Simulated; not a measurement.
## From PBE to G0W0: ZrSe2/ZrSe2 (1T bilayer)

Aim: the quasiparticle gap of ZrSe2/ZrSe2 (1T bilayer), starting from PBE.

Main program and level: unnamed code; PBE, then G0W0 on it, plane waves, PAW.

## Step 1: The starting structure

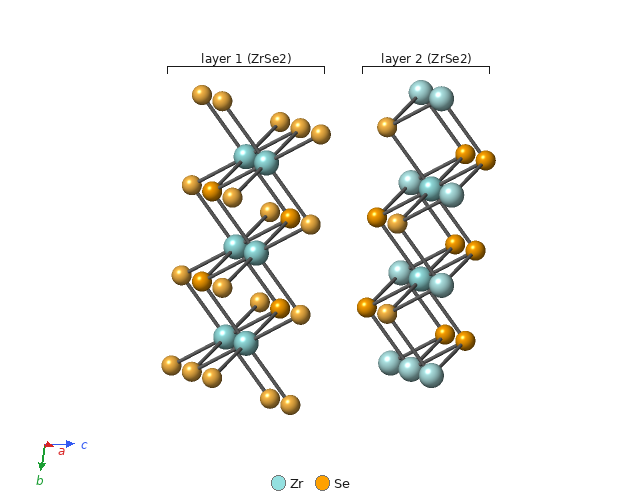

Start, viewed from the side, with the c axis across the page; zirconium light teal, selenium orange. 1×2×1 cells are drawn. Some periodic images of atoms are drawn too.

The cell holds 6 atoms: 2 Zr and 4 Se. Its edges and angles: a = 3.790 Å, b = 3.790 Å, c = 46.000 Å, α = 90.0°, β = 90.0°, γ = 120.0°. Regions: layer 1 (ZrSe2), 3 atoms (1 Zr and 2 Se); layer 2 (ZrSe2), 3 atoms (1 Zr and 2 Se). Vacuum lies along c.

The start is a generated structure, not a measured one. In the band run's own cell and settings the largest force is 0.10 eV/Å. The Coulomb interaction is cut off across the vacuum.

## Step 2: Relaxation

The structure is relaxed first.

This step: DFT, PBE-D3(BJ), plane waves, PAW; PAW set soft_1.

input.yaml

```yaml
crystal:
  lattice:
    - [3.79, 0.0, 0.0]
    - [-1.895, 3.2822362803, 0.0]
    - [0.0, 0.0, 46.0]
  atoms:
    - { symbol: Zr, position: [0.0, 0.0, 0.4319565218] }
    - { symbol: Se, position: [0.3333333333, 0.6666666667, 0.4663043478] }
    - { symbol: Se, position: [0.6666666667, 0.3333333333, 0.3976086956] }
    - { symbol: Zr, position: [0.6666666667, 0.3333333333, 0.5680434782] }
    - { symbol: Se, position: [0.0, 0.0, 0.6023913044] }
    - { symbol: Se, position: [0.3333333333, 0.6666666667, 0.5336956522] }
  periodic: [true, true, false]
kpoints:
  mp_grid: { grid: [6, 6, 1] }
hamiltonian:
  xc: pbe
  dispersion: d3bj
  pseudopotentials: { kind: paw, paw: { folder: soft_1 } }
scf:
  occupations: { method: fermi_dirac, width: 0.02 }
relax:
  f_tol: 0.01
  max_steps: 100
  cell: {}
```

On the command line:

```bash
dft run input.yaml --threads 4 --pin off --max-ram 17510MiB --backend cpu --events-out ev --progress --plain --runs-dir out
```

Numbers of over 12 decimals in the logs are rounded to 6 here.

Output:

```text
Engine: dft, aarch64-unknown-linux-gnu
Pseudopotentials: kind: paw
Pseudopotential: Zr, paw, valence charge 12, recommended cutoff 420 eV (normal), soft_1/Zr.paw
Pseudopotential: Se, paw, valence charge 16, recommended cutoff 420 eV (normal), soft_1/Se.paw
Functional definition: PBE
  parameter kappa = 0.804
  parameter beta = 0.066725
  exchange = pbe_x(kappa = kappa, mu = beta*pi^2/3)
  correlation = pbe_c(beta = beta)
Crystal: 6 atoms, lattice volume = 572.225 Å³
Basis set: ecut = 420 eV, 11205 PW (Γ), exchange–correlation on 54×54×640 points (8 copies of the dense FFT grid, shifted against one another)
Bands: 53, of which v1, the nominal top of the filled ones, is band 44 counted from 1 (43 counted from 0)
Symmetry: 12 space group operations
Space group: P-3m1 (ITA 164), of the structure as read, at distance tolerance 8.3e-5 Å
k-points: 7 of 36
Non-local potential: Zr, projectors of the file, l = 0: 3, l = 1: 2, l = 2: 2, l = 3: 1
Non-local potential: Se, projectors of the file, l = 0: 2, l = 1: 2, l = 2: 3, l = 3: 1
PAW form: soft (Blöchl's): semilocal exchange-correlation on the pseudo side does not see the compensation charge
PAW one-centre angular grid: Zr, 590 points (default); XC on 64 Gauss nodes
PAW one-centre angular grid: Se, 590 points (default); XC on 64 Gauss nodes
Initial density: superposition of atomic densities (neutral atoms: chi_scale 0, normalization atom)
Initial wavefunctions: pseudopotential atomic-orbital guess
Functional: x = pbe(κ = 0.804, μ = 0.219515), c = pbe(β = 0.066725)
SCF iter   1: F=—  HF=-30254.901115 eV  |F-HF|=—  |Δ(HF+E_count)|=         —  Δρ=1.97e-2  dr2=3.45e0  ethr=3.10e-3  ⟨swp⟩=13.9  Hψ=1973  notcnv=0
preconditioner: auto → Resta (q_TF=auto, 1.997 Å⁻¹)  ε∞=2.2  [insulator: Δε(μ)=0.936 eV  Ē_g=8.167 eV  σ=0.020 eV  W_gap=1.00  n_scr=82 (ndim 8)  ℏωp=8.8 eV  f_vac=0.714  D(μ)=0.00/eV (n_scr^D=0)  ε∞_Penn≈2.2  vacuum switching on, ρ_ref=4.8e-3 e/Å³]
SCF iter   2: F=—  HF=-30254.043503 eV  |F-HF|=—  |Δ(HF+E_count)|=   8.58e-1  Δρ=8.38e-3  dr2=6.60e-1  ethr=3.10e-3  ⟨swp⟩=4.4  Hψ=819  notcnv=0  defer=21
SCF iter   3: F=—  HF=-30253.982953 eV  |F-HF|=—  |Δ(HF+E_count)|=   6.06e-2  Δρ=5.13e-3  dr2=2.72e-1  ethr=7.50e-4  ⟨swp⟩=3.4  Hψ=622  notcnv=0  defer=21
SCF iter   4: F=—  HF=-30253.954463 eV  |F-HF|=—  |Δ(HF+E_count)|=   2.85e-2  Δρ=2.01e-3  dr2=4.91e-2  ethr=3.09e-4  ⟨swp⟩=3.9  Hψ=647  notcnv=0  defer=21
SCF iter   5: F=—  HF=-30253.958733 eV  |F-HF|=—  |Δ(HF+E_count)|=   4.27e-3  Δρ=1.15e-3  dr2=6.01e-2  ethr=5.58e-5  ⟨swp⟩=4.0  Hψ=672  notcnv=0  defer=23
SCF iter   6: F=—  HF=-30253.953855 eV  |F-HF|=—  |Δ(HF+E_count)|=   4.88e-3  Δρ=3.12e-4  dr2=2.76e-3  ethr=5.58e-5  ⟨swp⟩=2.7  Hψ=480  notcnv=0  defer=23
SCF iter   7: F=—  HF=-30253.953835 eV  |F-HF|=—  |Δ(HF+E_count)|=   1.96e-5  Δρ=1.11e-4  dr2=1.56e-4  ethr=3.14e-6  ⟨swp⟩=2.9  Hψ=527  notcnv=0  defer=23
SCF iter   8: F=—  HF=-30253.953900 eV  |F-HF|=—  |Δ(HF+E_count)|=   6.44e-5  Δρ=2.53e-5  dr2=1.21e-5  ethr=1.77e-7  ⟨swp⟩=3.0  Hψ=623  notcnv=0  defer=23
SCF iter   9: F=—  HF=-30253.953973 eV  |F-HF|=—  |Δ(HF+E_count)|=   7.35e-5  Δρ=6.28e-6  dr2=6.65e-7  ethr=1.38e-8  ⟨swp⟩=2.9  Hψ=578  notcnv=0  defer=23
SCF iter  10: F=-30253.953973 eV  HF=-30253.953973 eV  |F-HF|=7.28e-9  |Δ(HF+E_count)|=   6.70e-8  Δρ=1.67e-6  dr2=3.35e-8  ethr=1.14e-10  ⟨swp⟩=7.6  Hψ=1674  notcnv=0
SCF 1 converged in 10 iterations: F = -30253.953973 eV  dr2 = 3.35e-8
  greatest PAW one-centre occupation: 1.000 electrons in one spin orbital (limit 2), on the Se atom at site 5 (counted from 0), in its partial waves of l = 2
relax step   1: F+E_penalty+E_count = -30253.95397338 eV  Δ(F+E_penalty+E_count) = +0.000e0 eV  max|allowed force component| = 3.885e-1 eV/Å  Δτ_max = 0.0000 Å  P = -1.747 N/m  Ω = 572.225 Å³  fix = [c, alpha, beta]  reactions: c +0.000 N/m  (10 SCF iters, dr2 threshold 1.00e-7 eV, accepted)
[...]
relax step   2: F+E_penalty+E_count = -30253.97587296 eV  Δ(F+E_penalty+E_count) = -2.190e-2 eV  max|allowed force component| = 5.272e-1 eV/Å  Δτ_max = 0.1902 Å  P = +1.485 N/m  Ω = 564.878 Å³  energy of the carried Pulay correction = +1.013e-4 eV  fix = [c, alpha, beta]  reactions: c +0.000 N/m  (8 SCF iters, dr2 threshold 6.00e-7 eV, accepted)
[...]
relax step   3: F+E_penalty+E_count = -30254.00719701 eV  Δ(F+E_penalty+E_count) = -3.132e-2 eV  max|allowed force component| = 9.094e-2 eV/Å  Δτ_max = 0.0323 Å  P = -0.352 N/m  Ω = 567.228 Å³  energy of the carried Pulay correction = +6.874e-5 eV  fix = [c, alpha, beta]  reactions: c -0.000 N/m  (7 SCF iters, dr2 threshold 6.00e-7 eV, accepted)
[...]
relax step   4: F+E_penalty+E_count = -30254.00930991 eV  Δ(F+E_penalty+E_count) = -2.113e-3 eV  max|allowed force component| = 2.571e-2 eV/Å  Δτ_max = 0.0340 Å  P = -0.493 N/m  Ω = 566.357 Å³  energy of the carried Pulay correction = +8.079e-5 eV  fix = [c, alpha, beta]  reactions: c -0.000 N/m  (7 SCF iters, dr2 threshold 5.17e-7 eV, accepted)
[...]
relax step   5: F+E_penalty+E_count = -30254.01080893 eV  Δ(F+E_penalty+E_count) = -1.499e-3 eV  max|allowed force component| = 1.375e-2 eV/Å  Δτ_max = 0.0075 Å  P = -0.129 N/m  Ω = 563.443 Å³  energy of the carried Pulay correction = +1.212e-4 eV  fix = [c, alpha, beta]  reactions: c -0.000 N/m  (7 SCF iters, dr2 threshold 1.61e-7 eV, accepted)
[...]
relax step   6: F+E_penalty+E_count = -30254.01091623 eV  Δ(F+E_penalty+E_count) = -1.073e-4 eV  max|allowed force component| = 5.976e-4 eV/Å  Δτ_max = 0.0017 Å  P = +0.001 N/m  Ω = 562.546 Å³  energy of the carried Pulay correction = +1.337e-4 eV  fix = [c, alpha, beta]  reactions: c +0.000 N/m  (6 SCF iters, dr2 threshold 1.18e-8 eV, accepted)
[...]
relax step   7: F+E_penalty+E_count = -30254.01078300 eV  Δ(F+E_penalty+E_count) = +1.332e-4 eV  max|allowed force component| = 6.688e-4 eV/Å  Δτ_max = 0.0000 Å  P = +0.002 N/m  Ω = 562.546 Å³  fix = [c, alpha, beta]  reactions: c +0.000 N/m  stress off target by 1.77e-3 N/m on what of the cell is left free  SCF on the basis re-selected at this cell (its energy is not comparable with the rows above)  (7 SCF iters)
basis re-selected at this cell: Δ(F+E_penalty+E_count) = +1.332e-4 eV, ΔP = +0.001 N/m vs the last step (what re-selecting the basis moved, of the pressure what is left beyond the Pulay correction that the steps carried, after the strain that the cell walked since its last selection, with what the two solves' SCF thresholds leave and, on support functions, any second-order correction that the steps lacked; it is no m [...]
SCF converged after 7 iterations
Free energy (F): -30254.010783 eV
Harris-Foulkes:  -30254.010783 eV  (|F-HF|=6.08e-10)
Internal energy: -30254.010750 eV  (E = F + TS)
E sigma→0 (E₀):  -30254.010766 eV
Entropy (-TS):   -0.000033 eV (-0.006 meV/atom)
Fermi energy:    -5.384650 eV
--- Per-component energies (eV) ---
  E_band       = -3048.020872
  E_kinetic    = 1075.170505
  E_local      = -433602.503454  (includes V_loc(G=0)·N_el)
  E_nonlocal   = -1272.449419
  E_hartree    = 216210.324151
  E_xc         = -652.003636
  E_vxc        = -729.746741  (∫ρ·V_xc dr)
  E_paw        = -14446.555506  (= ΣΔE_a)
  E_vpaw       = -939.138399  (= ΣTr[D̂ρ^β])
  E_aug_tail   = -0.001556  (compensation charges beyond the density's cutoff)
  E_ewald      = 202435.897252
  E_disp       = -1.889087  (pairwise vdW)
  E_smearing   = -0.000033  (= −TS)
  E_closure    = -0.000000  (closes the sum)
  Σ components = -30254.010783   (vs F -30254.010783, Δ=0.00e0)
--- Forces (eV/Å), atoms counted from 1 ---
  atom   1  Zr    -0.00000000    -0.00000000     0.00010240
  atom   2  Se    -0.00000000    -0.00000000     0.00066879
  atom   3  Se     0.00000000     0.00000000    -0.00051816
  atom   4  Zr     0.00000000     0.00000000    -0.00010240
  atom   5  Se     0.00000000    -0.00000000     0.00051816
  atom   6  Se     0.00000000     0.00000000    -0.00066879
  max |Σ_I F_I| component: 8.67e-19 eV/Å
--- 2D stress c σ (N/m, compression-positive) ---
        0.001771       0.000000      -0.000000
        0.000000       0.001771      -0.000000
       -0.000000      -0.000000       0.000000
  P = ½ c Tr σ = 0.0018 N/m
--- Relaxed structure (6 steps of the walk, 6 accepted, 1 SCFs on fresh bases) ---
  F+E_penalty+E_count = -30254.01078300 eV   max|allowed force component| = 6.688e-4 eV/Å   (the final SCF, on the basis selected at the relaxed cell)
  cell:  # Å, volume = 562.5457 Å³
    - [3.757809, 0, 0]
    - [-1.878904, 3.254358, 0]
    - [0, 0, 46.0]
  atoms:
    - { symbol: Zr, position: [0, 0, 0.427987] }
    - { symbol: Se, position: [0.333333, 0.666667, 0.462436] }
    - { symbol: Se, position: [0.666667, 0.333333, 0.393379] }
    - { symbol: Zr, position: [0.666667, 0.333333, 0.572013] }
    - { symbol: Se, position: [0, 0, 0.606621] }
    - { symbol: Se, position: [0.333333, 0.666667, 0.537564] }
```

It took 23 s on 4 threads of Arm Neoverse V1, shared host; peak memory 1.1 GiB.

The steps of the relaxation:

```
step  energy less that of the first step (eV)  largest force component (eV/Å)  volume (Å³)
   1                                   0.0000                          0.3885       572.23
   2                                  -0.0219                          0.5272       564.88
   3                                  -0.0532                          0.0909       567.23
   4                                  -0.0553                          0.0257       566.36
   5                                  -0.0568                          0.0138       563.44
   6                                  -0.0569                          0.0006       562.55
  7*                                  -0.0568                          0.0007       562.55
```

Relaxation steps marked * repeat the geometry before them on a plane-wave basis chosen anew for their cell, so energy and pressure can jump there.

Forces are held to the 12 operations that the run works with; a distortion that breaks them can't arise in this run.

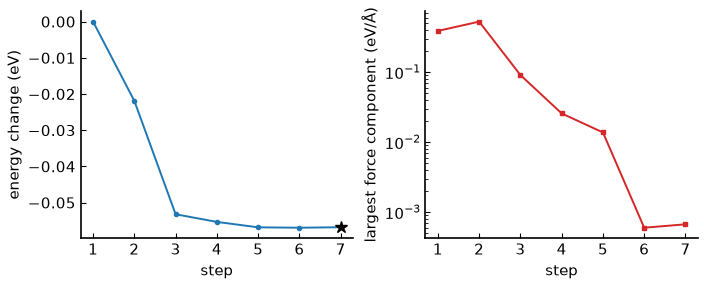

Energy and largest force along the relaxation. Stars mark steps on a basis chosen anew.

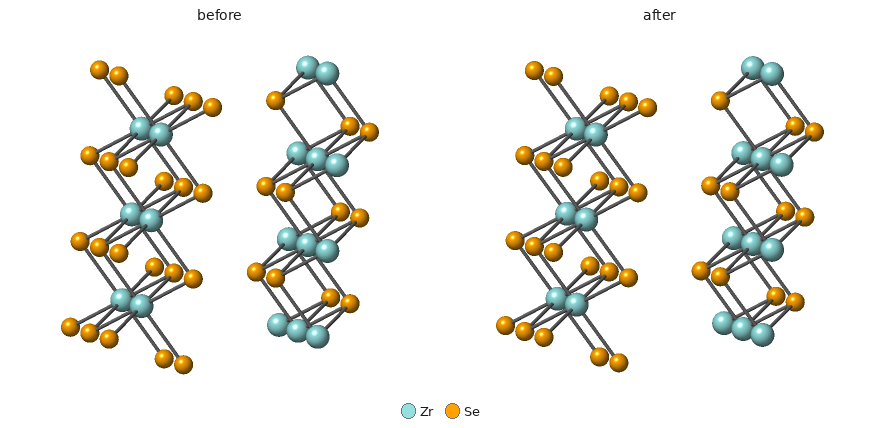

Before and after, at one scale.

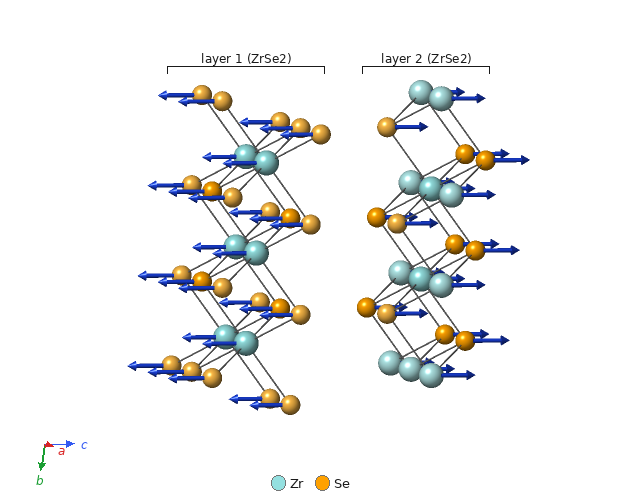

Displacements in the relaxation, exaggerated, measured against the changing cell; the longest in the cell stands for 0.19 Å. 1×2×1 cells are drawn. Some periodic images of atoms are drawn too.

```
cell as run  before  after  change
      a (Å)   3.790  3.758  -0.8 %
      b (Å)   3.790  3.758  -0.8 %
```

The atoms that moved most (Å, along periodic axes as changes of fractional coordinates times the final cell, across vacuum about the mean position):

```
atom     dx     dy      dz  length
 Se5  0.000  0.000   0.195   0.195
 Se3  0.000  0.000  -0.195   0.195
 Zr1  0.000  0.000  -0.183   0.183
 Zr4  0.000  0.000   0.183   0.183
 Se6  0.000  0.000   0.178   0.178
 Se2  0.000  0.000  -0.178   0.178
```

Final coordinates:

```xyz
6
Lattice="3.7578 0.0000 0.0000 -1.8789 3.2544 0.0000 0.0000 0.0000 46.0000" Properties=species:S:1:pos:R:3
Zr    0.0000    0.0000   19.6874
Se    0.0000    2.1696   21.2721
Se    1.8789    1.0848   18.0954
Zr    1.8789    1.0848   26.3126
Se    0.0000    0.0000   27.9046
Se    0.0000    2.1696   24.7279
```

## Step 3: The PBE band structure

Levels along a band path and on the mesh show where this functional puts the band edges.

This step: DFT, PBE, plane waves, PAW; PAW set soft_1.

The cell differs from the one that the last finished run ended in (c 46.000 → 42.800 Å).

input.yaml

```yaml
crystal:
  lattice:
    - [3.7578087134, 0.0, 0.0]
    - [-1.8789043567, 3.2543578084, 0.0]
    - [0.0, 0.0, 42.8]
  atoms:
    - { symbol: Zr, position: [0.0, 0.0, 0.4226033834] }
    - { symbol: Se, position: [0.3333333333, 0.6666666667, 0.4596277667] }
    - { symbol: Se, position: [0.6666666667, 0.3333333333, 0.3854074656] }
    - { symbol: Zr, position: [0.6666666667, 0.3333333333, 0.5773966166] }
    - { symbol: Se, position: [0.0, 0.0, 0.6145925344] }
    - { symbol: Se, position: [0.3333333333, 0.6666666667, 0.5403722333] }
  periodic: [true, true, false]
kpoints:
  mp_grid: { grid: [6, 6, 1] }
  band_path:
    path:
      - [0, 0, 0]
      - [0.5, 0, 0]
      - [0.3333333333333, 0.3333333333333, 0]
      - [0, 0, 0]
    npoints: 10
hamiltonian:
  xc: pbe
  pseudopotentials: { kind: paw, paw: { folder: soft_1 } }
scf:
  occupations: { method: fermi_dirac, width: 0.02 }
  n_extra_bands: 6
output:
  eigenvalues: true
  forces: true
  stress: true
  write_density: true
  write_potential: true
  elf: true
  volumetric_format: npy
```

Output:

```text
[...]
Crystal: 6 atoms, lattice volume = 523.412 Å³
Basis set: ecut = 420 eV, 10283 PW (Γ), exchange–correlation on 54×54×576 points (8 copies of the dense FFT grid, shifted against one another)
Bands: 50, of which v1, the nominal top of the filled ones, is band 44 counted from 1 (43 counted from 0)
Symmetry: 12 space group operations
[...]
k-points: 7 of 36
[...]
SCF iter   1: F=—  HF=-30253.075481 eV  |F-HF|=—  |Δ(HF+E_count)|=         —  Δρ=2.06e-2  dr2=3.38e0  ethr=3.10e-3  ⟨swp⟩=11.0  Hψ=1669  notcnv=0
[...]
SCF iter  10: F=-30252.121702 eV  HF=-30252.121702 eV  |F-HF|=2.58e-8  |Δ(HF+E_count)|=   4.31e-7  Δρ=1.23e-6  dr2=1.92e-8  ethr=1.14e-10  ⟨swp⟩=24.4  Hψ=3520  notcnv=0
SCF 1 converged in 10 iterations: F = -30252.121702 eV  dr2 = 1.92e-8
[...]
NSCF: frozen V_eff on 31 k-points
SCF converged after 10 iterations
Free energy (F): -30252.121702 eV
[...]
Internal energy: -30252.121668 eV  (E = F + TS)
E sigma→0 (E₀):  -30252.121685 eV
Entropy (-TS):   -0.000033 eV (-0.006 meV/atom)
Fermi energy:    -5.384663 eV
[...]
--- Forces (eV/Å), atoms counted from 1 ---
  atom   1  Zr    -0.00000000    -0.00000000    -0.05486926
  atom   2  Se     0.00000000    -0.00000000    -0.00896589
  atom   3  Se    -0.00000000     0.00000000    -0.09518638
  atom   4  Zr     0.00000000     0.00000000     0.05486926
  atom   5  Se     0.00000000    -0.00000000     0.09518638
  atom   6  Se     0.00000000     0.00000000     0.00896589
  max |Σ_I F_I| component: 1.39e-17 eV/Å
--- 2D stress c σ (N/m, compression-positive) ---
        2.610162       0.000000       0.000000
       -0.000000       2.610162       0.000000
        0.000000       0.000000       0.000000
  P = ½ c Tr σ = 2.6102 N/m
--- Band table (eV; the first three rows and the last of 7) ---
  k-point 0: bands = [... 40 lower, -5.6125, -5.6125, -5.5250, -5.5250, -4.4607, -4.4607, -4.4601, -4.4601, ... 2 higher]
  k-point 1: bands = [... 40 lower, -6.6757, -6.2810, -6.2147, -5.9760, -4.5481, -4.4883, -3.7191, -3.6858, ... 2 higher]
  k-point 2: bands = [... 40 lower, -7.0189, -6.6840, -6.6108, -6.5273, -5.0397, -4.9003, -3.1216, -3.0936, ... 2 higher]
  k-point 6: bands = [... 40 lower, -7.7377, -7.6131, -7.6131, -7.2797, -3.6734, -3.6734, -3.2765, -3.1507, ... 2 higher]
```

Run time: 9.4 s. Hardware: 4 threads; peak memory 1.1 GiB.

Numbers from this step:

* filled bands: 44
* gap: 0.2885 eV
* valence top at: Γ
* conduction bottom at: M
* least direct gap: 1.064 eV
* cell height: 42.80 Å
* thickness between outer atoms: 9.809 Å
* ionisation potential (top face): 5.525 eV
* electron affinity (top face): 5.236 eV

Over mesh and path the gap is 0.288 eV, from k = Γ to k = (0.500, 0.000, 0.000). The least direct gap found is 1.064 eV, at k = Γ.

Electronic bands along the path, in eV, zero at the top of the highest nominally filled band:

```
point  band 41  band 42  band 43  band 44  band 45  band 46  band 47  band 48
    Γ    -0.09    -0.09     0.00     0.00     1.06     1.06     1.06     1.06
    M    -1.80    -1.31    -1.15    -1.06     0.29     0.46     2.61     2.61
    K    -2.21    -2.09    -2.09    -1.75     1.85     1.85     2.25     2.37
    Γ    -0.09    -0.09     0.00     0.00     1.06     1.06     1.06     1.06
```

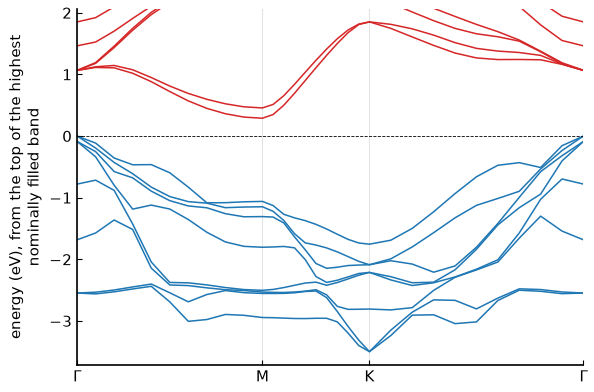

Electronic bands along the path; lines of filled and empty bands in two colours.

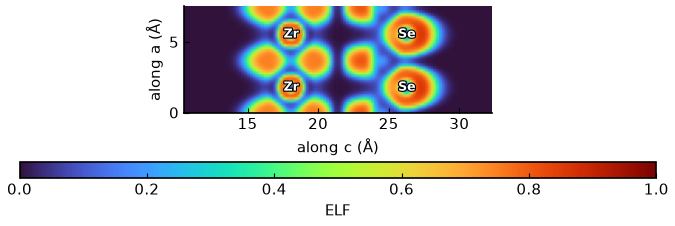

ELF in the ca plane at fractional y = 0.000, with atoms of Zr and Se within 0.2 Å of it. It is the smooth field of the valence electrons, not physical close to the nuclei. The map starts off the cell's origin, so that atoms lie inside it. The far vacuum is left out of the map.

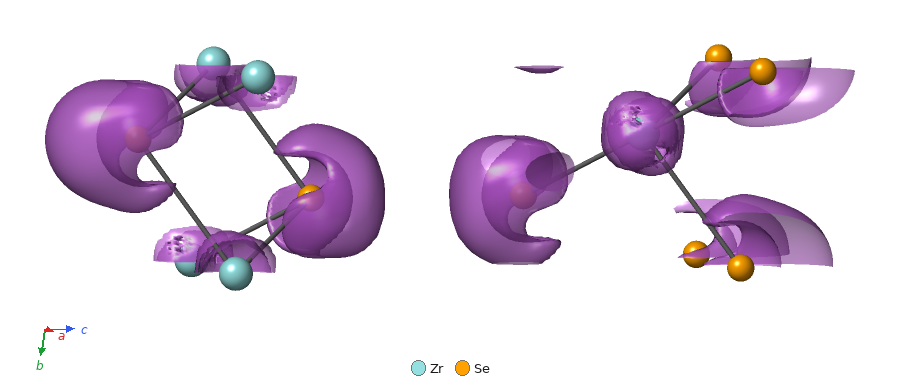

Surface of ELF = 0.78. Bonds to atoms that aren't drawn are left out.

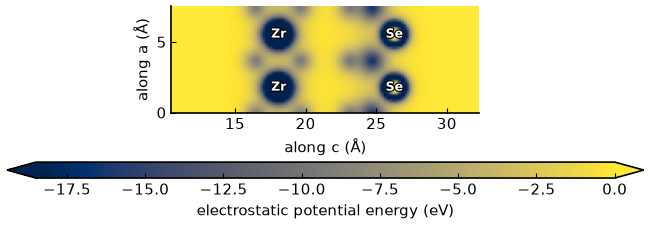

Electrostatic potential energy in the ca plane at fractional y = 0.000, with atoms of Zr and Se within 0.2 Å of it. With pseudopotentials it is smooth inside the atoms' cores, unlike the true potential. The map starts off the cell's origin, so that atoms lie inside it. The far vacuum is left out of the map.

[end of part 1 of 2]

[Paths, hosts, dates, memory and timing lines, banners, echoed tables and standing remarks are left out of the program output.]

[Logs are printed without paths, hosts, clocks, repeated set-up lines and the standing remarks that a program may print on its own settings, such as how far it seeks lower states.]

[Runs of the session that timed out or met a known fault of the program may be left out.]

[Cells called generated may have been cut or substituted from an entry of the Crystallography Open Database or the Materials Project.]

[Hosts, paths, dates, database ids (printed as entryN), source tags and the programs' standing remarks are cut or masked in the printed files.]
